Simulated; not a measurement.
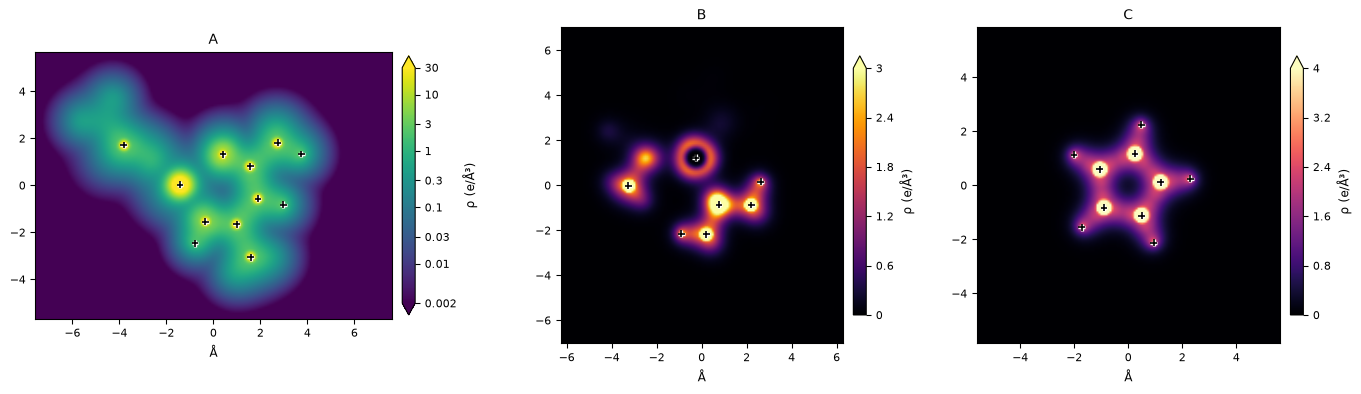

The electron density of 3 systems, each on a plane through atoms (crosses mark nuclei in the plane).

These are results of RKS PBE0-D4/def2-TZVP, not measurements.

System 1: C6H18LaN3 (La(NMe2)3), the plane of atoms La1, N20 and C21. Geometry: PBE-D4/def2-SVP; core potentials replace the inner electrons of La.

```xyz
28

La    0.0786   -0.0058    0.7655
N     2.2597    0.1295   -0.0314
C     3.0026   -1.1070   -0.1263
C     3.0255    1.2548   -0.5143
H     3.2980   -1.3702   -1.1762
H     2.4017   -1.9683    0.2543
H     3.9537   -1.0982    0.4696
H     2.4390    2.1976   -0.4451
H     3.9750    1.4165    0.0616
H     3.3327    1.1452   -1.5875
N    -1.2142    1.8821    0.3487
C    -0.5179    3.1457    0.2593
C    -2.6303    2.0269    0.1017
H    -0.6004    3.6299   -0.7494
H     0.5750    3.0184    0.4541
H    -0.8834    3.9057    0.9998
H    -3.1509    1.0457    0.1654
H    -3.1330    2.7118    0.8347
H    -2.8559    2.4449   -0.9143
N    -0.9879   -2.0155    0.2809
C    -0.4615   -3.2710   -0.2010
C    -2.4266   -2.0488    0.4138
H    -0.6857   -4.1318    0.4830
H     0.6444   -3.2251   -0.3128
H    -0.8741   -3.5602   -1.2029
H    -2.8191   -1.0712    0.7848
H    -2.9584   -2.2532   -0.5523
H    -2.7867   -2.8283    1.1365
```

System 2: C10H16CuN2O2 (charge −1), the plane of atoms O2, C3 and C5. Geometry: PBE-D4/def2-SVP.

```
atom    x (Å)    y (Å)    z (Å)
  Cu  -0.4890   0.4639   0.0566
   O   1.2179   0.5835  -1.3871
   C   2.1770   1.3832  -1.1895
   C   3.3203   1.3242  -2.2162
   C   2.3236   2.3080  -0.1196
   C   1.4403   2.4752   0.9872
   C   1.8449   3.5087   2.0317
   N   0.2903   1.8328   1.1429
   H   4.1202   2.0749  -2.0484
   H   3.7723   0.3089  -2.2001
   H   2.9031   1.4616  -3.2367
   H   3.2380   2.9220  -0.1110
   H   2.9456   3.5568   2.1637
   H   1.3875   3.2790   3.0175
   H   1.5080   4.5282   1.7372
   H  -0.1476   2.0779   2.0398
   O  -0.4814  -1.3298   1.3928
   C  -1.2612  -2.3018   1.1797
   C  -1.1219  -3.4952   2.1393
   C  -2.2323  -2.4199   0.1478
   C  -2.4551  -1.4964  -0.9155
   C  -3.3934  -1.9514  -2.0270
   N  -1.8714  -0.3104  -1.0215
   H  -1.8644  -4.3024   1.9696
   H  -0.1003  -3.9224   2.0429
   H  -1.2102  -3.1357   3.1868
   H  -2.8169  -3.3530   0.1146
   H  -4.2077  -2.5985  -1.6394
   H  -2.8456  -2.5418  -2.7955
   H  -3.8566  -1.0820  -2.5411
   H  -2.1341   0.1517  -1.9013
```

System 3: C11H23HfN3, the plane of atoms C6, C2 and H7. Geometry: PBE-D4/def2-SVP; core potentials replace the inner electrons of Hf; not at a stationary point (largest force 0.6 eV/Å).

```yaml
atoms:
  - { symbol: Hf, position_ang: [-0.0255, 0.0062, 0.2961] }
  - { symbol: C, position_ang: [-1.2425, -0.0881, 2.5423] }
  - { symbol: C, position_ang: [-0.5612, 1.1650, 2.5456] }
  - { symbol: C, position_ang: [0.8387, 0.9016, 2.5872] }
  - { symbol: C, position_ang: [1.0243, -0.5149, 2.6163] }
  - { symbol: C, position_ang: [-0.2615, -1.1266, 2.5913] }
  - { symbol: H, position_ang: [-2.3305, -0.2364, 2.5207] }
  - { symbol: H, position_ang: [-1.0294, 2.1568, 2.5198] }
  - { symbol: H, position_ang: [1.6307, 1.6614, 2.6047] }
  - { symbol: H, position_ang: [1.9878, -1.0393, 2.6525] }
  - { symbol: H, position_ang: [-0.4688, -2.2039, 2.6129] }
  - { symbol: N, position_ang: [1.8930, -0.0094, -0.4998] }
  - { symbol: C, position_ang: [2.0474, -0.5451, -1.8461] }
  - { symbol: C, position_ang: [3.1734, 0.4050, 0.0352] }
  - { symbol: H, position_ang: [2.4567, 0.2201, -2.5522] }
  - { symbol: H, position_ang: [1.0736, -0.8894, -2.2501] }
  - { symbol: H, position_ang: [2.7520, -1.4142, -1.8725] }
  - { symbol: H, position_ang: [3.0756, 0.8203, 1.0558] }
  - { symbol: H, position_ang: [3.9026, -0.4431, 0.0815] }
  - { symbol: H, position_ang: [3.6504, 1.1941, -0.5981] }
  - { symbol: N, position_ang: [-0.9278, 1.6097, -0.6481] }
  - { symbol: C, position_ang: [-2.2810, 2.0082, -0.3182] }
  - { symbol: C, position_ang: [-0.3009, 2.5216, -1.5845] }
  - { symbol: H, position_ang: [-2.3294, 3.0226, 0.1542] }
  - { symbol: H, position_ang: [-2.7540, 1.2914, 0.3875] }
  - { symbol: H, position_ang: [-2.9367, 2.0447, -1.2237] }
  - { symbol: H, position_ang: [0.7259, 2.1854, -1.8300] }
  - { symbol: H, position_ang: [-0.8763, 2.5936, -2.5410] }
  - { symbol: H, position_ang: [-0.2288, 3.5625, -1.1785] }
  - { symbol: N, position_ang: [-0.9425, -1.5987, -0.6453] }
  - { symbol: C, position_ang: [-0.4627, -2.9406, -0.3832] }
  - { symbol: C, position_ang: [-2.0874, -1.5860, -1.5320] }
  - { symbol: H, position_ang: [-1.2226, -3.5838, 0.1308] }
  - { symbol: H, position_ang: [0.4450, -2.9247, 0.2592] }
  - { symbol: H, position_ang: [-0.1776, -3.4721, -1.3259] }
  - { symbol: H, position_ang: [-2.4125, -0.5465, -1.7360] }
  - { symbol: H, position_ang: [-1.8544, -2.0644, -2.5173] }
  - { symbol: H, position_ang: [-2.9630, -2.1429, -1.1112] }
```

Match each panel to its system.

Answer. Panel A is system 2, C10H16CuN2O2: the plane holds Cu, O, C, N and H. C–O (1.26 Å): ρ at the midpoint is about 2.9 e/Å³. Panel B is system 1, C6H18LaN3: the plane holds La, C, N and H. C–N (1.44 Å): ρ at the midpoint is about 2 e/Å³. Panel C is system 3, C11H23HfN3: the plane holds C and H. C–C (1.42 Å): ρ at the midpoint is about 2 e/Å³.

Time and hardware: 3 timed runs behind this (PBE0-D4/def2-TZVP single point; inputs of 28 to 38 atoms) took 3 to 5.5 s of wall time each, on one NVIDIA H100 GPU, with 2 threads of AMD EPYC 7R13. Launch command of the longest: `dft run in.yaml --threads 2 --pin off --events-out ev --progress --plain --max-ram 32768MiB --backend cuda --devices 0, --max-vram 18GiB`. The hosts and some GPUs were shared, so the times are rough. The program was a development build.
